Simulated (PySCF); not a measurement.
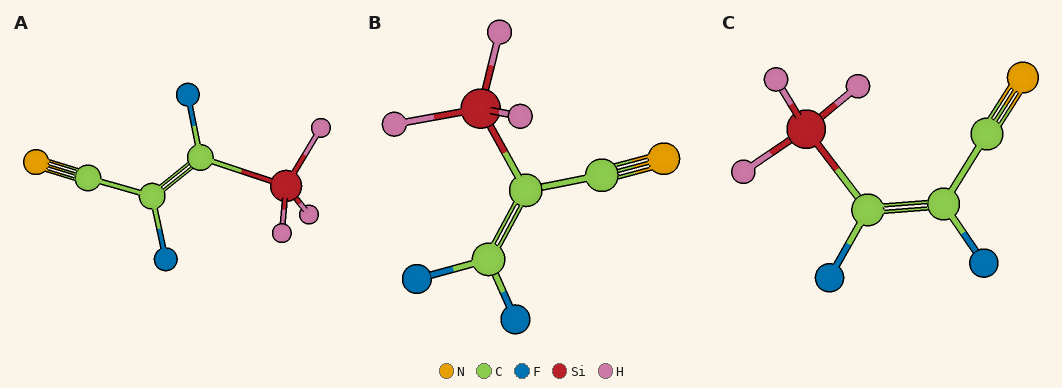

Source: calculation with PySCF.

```xyz
10
charge 0, multiplicity 1
N     3.5614    0.1132    0.2992
C     2.4514    0.1889    0.0259
C     1.0748    0.2670   -0.2873
F     0.7620    0.9391   -1.4172
C     0.0622   -0.2536    0.4180
F     0.3516   -0.9247    1.5421
Si   -1.7767   -0.1048   -0.0738
H    -2.0755    1.3238   -0.1192
H    -1.9034   -0.7310   -1.3868
H    -2.4990   -0.8131    0.9766
```

Question: Which picture belongs to the input above?

Answer: A. The file holds C3H3F2NSi, `N#C/C(F)=C(\F)[SiH3]`.

Run times: 3 timed runs behind this (inputs of 10 atoms) needed 29 to 30 s of wall time each, on one thread of Arm Neoverse V1. The hosts were shared with other jobs, which can slow a run.
